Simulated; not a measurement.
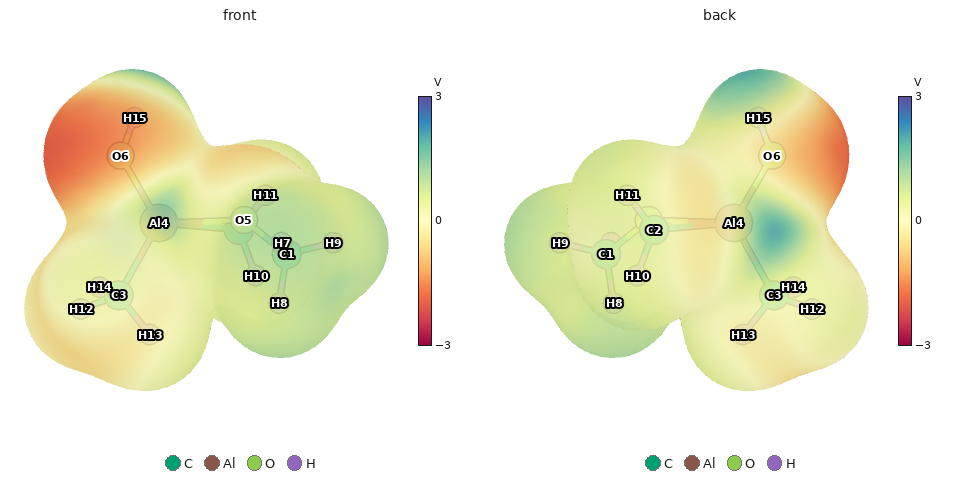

Figure 1: C3H9AlO2. The electrostatic potential painted on the density surface at 0.002 e/bohr³, seen from the front and from behind; the colour scale runs from red (negative) to blue (positive).

Geometry: PBE0-D3(BJ)/def2-SVP.

All numbers below come from an electronic-structure code, isolated molecule in a Gaussian basis; Kohn-Sham density functional theory, functional PBE0.

The calculation's input:

```
crystal:
  periodic: [false, false, false]
  atoms:
    - symbol: C
      position_ang: [-0.680959, -1.203936, -0.595266]
    - symbol: C
      position_ang: [-1.153517, 1.024053, -1.595009]
    - symbol: C
      position_ang: [-0.249088, 2.020084, 1.504150]
    - symbol: Al
      position_ang: [0.144636, 1.877088, -0.398109]
    - symbol: O
      position_ang: [-0.196411, 0.037754, -1.040251]
    - symbol: O
      position_ang: [1.620513, 2.556833, -0.944628]
    - symbol: H
      position_ang: [0.161837, -1.760496, -0.162112]
    - symbol: H
      position_ang: [-1.462952, -1.075658, 0.173582]
    - symbol: H
      position_ang: [-1.097698, -1.772998, -1.442534]
    - symbol: H
      position_ang: [-2.162365, 0.813255, -1.203808]
    - symbol: H
      position_ang: [-1.148882, 0.955713, -2.692603]
    - symbol: H
      position_ang: [-0.511011, 3.053572, 1.785131]
    - symbol: H
      position_ang: [-1.088714, 1.376417, 1.813719]
    - symbol: H
      position_ang: [0.629798, 1.740236, 2.107933]
    - symbol: H
      position_ang: [1.893978, 2.598669, -1.861293]
basis:
  gaussian:
    orbitals: def2-SVPD
hamiltonian:
  xc: {name: PBE0}
output: {forces: true, orbitals: {seedname: orbitals}}
```

Command:

```sh
dft run input.yaml --threads 2 --pin off --max-ram 5220MiB --events-out events.jsonl --progress --plain --runs-dir runs
```

Which sites attract a positive test charge, and which a negative one?

A positive charge is drawn to the negative regions and a negative charge to the positive ones. The most negative region (about −2.0 V) lies over O6, the most positive (about +1.9 V) over Al4 and H15. O6 is a likely acceptor of a hydrogen bond.

How polar is the molecule by this calculation?

Its dipole moment is 3.16 D.

Cost: the run behind this (15 atoms in its input) took 20 s on 2 threads of AMD EPYC (Zen 3). The host was shared, so the time is rough. The program was a development build.
